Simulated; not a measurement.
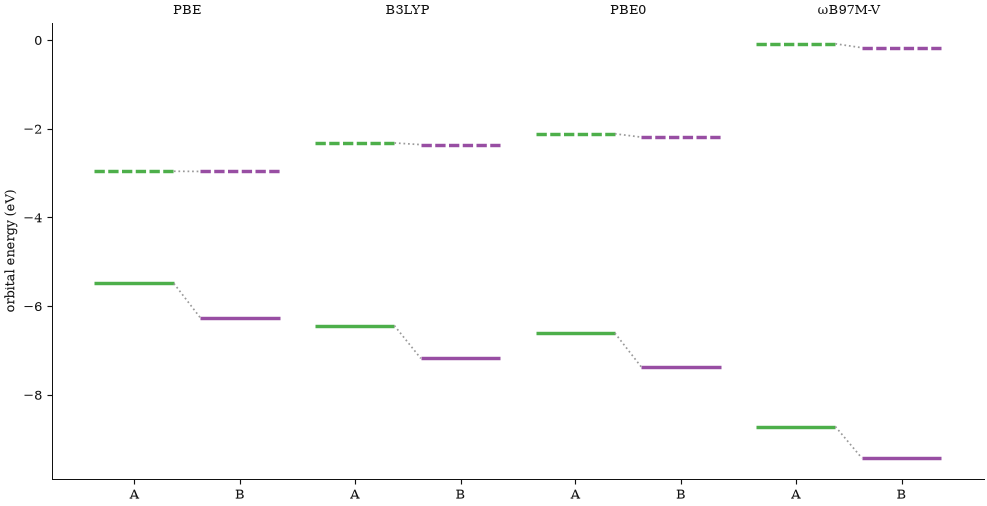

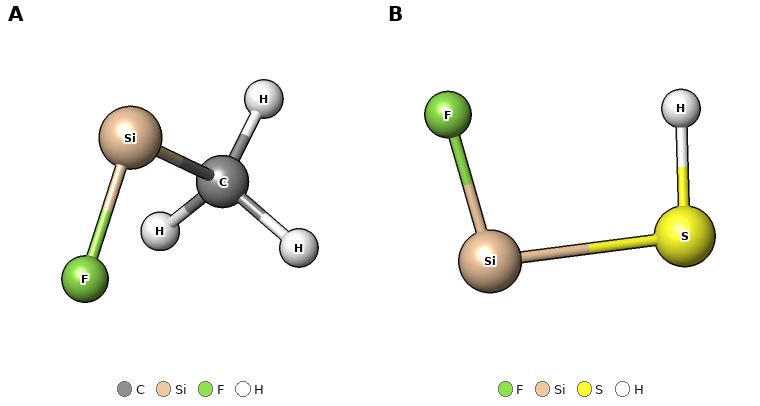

One change: A, CH₃FSi (SMILES C[Si]F), becomes B, SiHSF (SMILES F[Si]S). CH₃ on Si is replaced by SH. HOMO (solid) and LUMO (dashed) computed in def2-TZVPP at PBE0-D4/def2-TZVP geometries, both minima by their frequencies, gas phase.

Q: What does the change do to HOMO and LUMO?

A: PBE: the HOMO falls by 0.77 eV, the LUMO hardly moves, and the separation goes from 2.53 to 3.30 eV. B3LYP: the HOMO falls by 0.74 eV, the LUMO falls by 0.04 eV, and the separation goes from 4.12 to 4.82 eV. PBE0: the HOMO falls by 0.77 eV, the LUMO falls by 0.08 eV, and the separation goes from 4.49 to 5.18 eV. ωB97M-V: the HOMO falls by 0.71 eV, the LUMO falls by 0.09 eV, and the separation goes from 8.63 to 9.25 eV.

Q: Do the functionals agree on the effect?

A: They agree on the direction for both levels; the HOMO shift lies between −0.77 and −0.71 eV and the LUMO shift between −0.09 and 0.00 eV, while the separations themselves differ by up to 6.1 eV between functionals.
